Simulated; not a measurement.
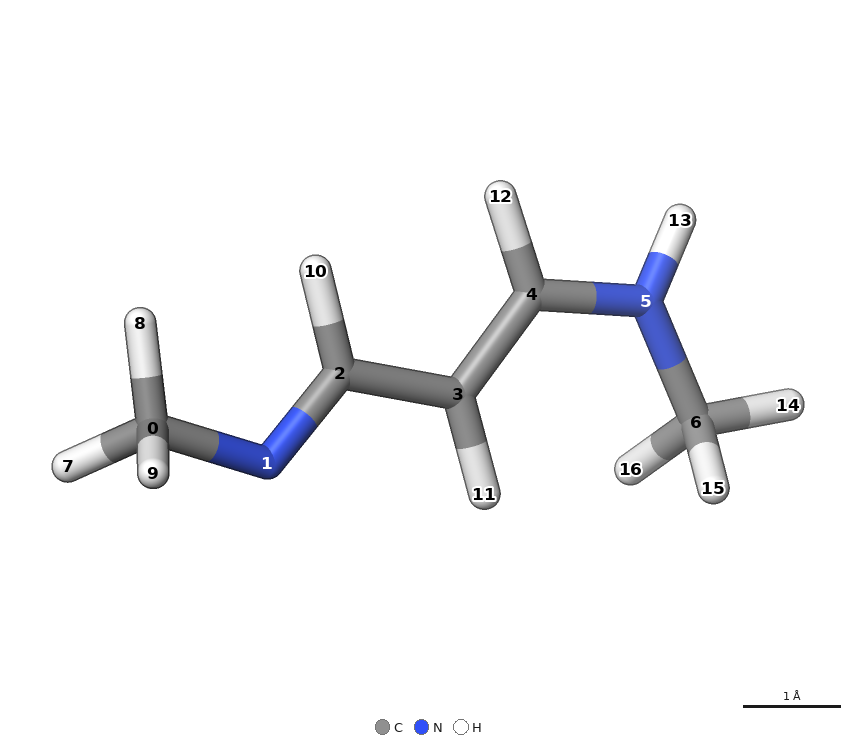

The picture shows the input geometry. Atoms are numbered from 0, in the order of the input.

Input file:

```yaml
crystal:
  periodic: [false, false, false]
  atoms:
    - {symbol: C, position_ang: [0.262344, -3.307269, -1.271101]}
    - {symbol: N, position_ang: [0.523229, -1.899817, -1.174752]}
    - {symbol: C, position_ang: [-0.061308, -1.253912, -0.250994]}
    - {symbol: C, position_ang: [0.107758, 0.158854, -0.044321]}
    - {symbol: C, position_ang: [-0.539949, 0.792150, 0.954949]}
    - {symbol: N, position_ang: [-0.437725, 2.103253, 1.281313]}
    - {symbol: C, position_ang: [0.299039, 3.031389, 0.470716]}
    - {symbol: H, position_ang: [-0.146392, -3.541750, -2.259569]}
    - {symbol: H, position_ang: [-0.438107, -3.681078, -0.507099]}
    - {symbol: H, position_ang: [1.200493, -3.865061, -1.182896]}
    - {symbol: H, position_ang: [-0.745041, -1.764750, 0.451014]}
    - {symbol: H, position_ang: [0.774101, 0.682465, -0.719594]}
    - {symbol: H, position_ang: [-1.202821, 0.222708, 1.601403]}
    - {symbol: H, position_ang: [-1.122535, 2.475883, 1.911571]}
    - {symbol: H, position_ang: [0.239167, 4.024894, 0.913405]}
    - {symbol: H, position_ang: [1.353288, 2.743038, 0.422566]}
    - {symbol: H, position_ang: [-0.084643, 3.078700, -0.556407]}
basis:
  gaussian: {orbitals: def2-SVP}
hamiltonian: {xc: {name: BLYP}, dispersion: d3bjatm}
md: {timestep: 0.5 fs, n_steps: 20, ensemble: nve, temperature: 300, initial_velocities: maxwell_boltzmann, seed: 186}
```

It was started with:

```sh
dft run in.yaml --threads 8 --pin off --events-out ev --progress --plain --max-ram 20889MiB
```

Output (its end):

```
mean field -8316.87090017 eV, -305.6393682038 hartree, gradient 1.8e-5 eV, S^2 0.000000; 1 other end points of the search recorded, 0 dependent functions left out
the calculation of the forces begins
reference -8316.87128388 eV, -305.6393823047 hartree; 27, 27 occupied and 121, 121 virtual orbitals, 1714 factors
md step    20: t =    10.00 fs  T =   199.6 K  F+E_penalty+E_count = -8317.59034273 eV  E_kin = 0.387035 eV  conserved = -8317.20330747 eV  (56 SCF iters)
Total energy: -8317.59072644 eV, -305.6658213313 hartree
Atom 0 at     0.248529    -3.365312    -1.253887 Å, force     0.778001     0.977811    -1.273283 eV/Å
Atom 1 at     0.541690    -1.896275    -1.197918 Å, force    -0.824979    -1.190535     0.838425 eV/Å
Atom 2 at    -0.084238    -1.236664    -0.255762 Å, force     0.482880    -0.714162    -1.409822 eV/Å
Atom 3 at     0.122912     0.164719    -0.081937 Å, force    -0.196824     0.356577     0.889585 eV/Å
Atom 4 at    -0.523885     0.770906     0.964341 Å, force     0.458404     1.071219    -0.325974 eV/Å
Atom 5 at    -0.453271     2.113430     1.289970 Å, force    -0.043706    -0.562062    -0.060519 eV/Å
Atom 6 at     0.292758     3.100255     0.488288 Å, force    -0.290232    -2.530839     0.508098 eV/Å
Atom 7 at    -0.128824    -3.659692    -2.269204 Å, force     0.108059     0.264072     0.160841 eV/Å
Atom 8 at    -0.468014    -3.758893    -0.540901 Å, force    -0.668344    -0.096599     0.872890 eV/Å
Atom 9 at     1.196884    -3.925092    -1.141101 Å, force     0.153635    -0.057983     0.098831 eV/Å
Atom 10 at    -0.869782    -1.687604     0.406329 Å, force     0.201537    -0.210147     0.005806 eV/Å
Atom 11 at     0.860531     0.686759    -0.687406 Å, force     0.120828     0.078245    -0.382144 eV/Å
Atom 12 at    -1.137810     0.133830     1.611196 Å, force    -0.276813     0.188301     0.216164 eV/Å
Atom 13 at    -1.044305     2.387003     2.054555 Å, force    -0.246052     0.545627     0.439895 eV/Å
Atom 14 at     0.192438     4.096367     0.835522 Å, force    -0.423161     1.427787     0.535988 eV/Å
Atom 15 at     1.337341     2.807791     0.522920 Å, force     0.991222     0.051364    -0.000739 eV/Å
Atom 16 at    -0.010743     2.952699    -0.537296 Å, force    -0.324456     0.401325    -1.114039 eV/Å
Dipole moment:    -0.308841     0.651350     0.567034 e Å
```

The calculation finished and met its thresholds.

A run of the calculation behind this (17 atoms in its input) took 12 s of wall time on 8 threads of Intel Xeon 6975P-C. The host was shared with other jobs. The program was a development build.
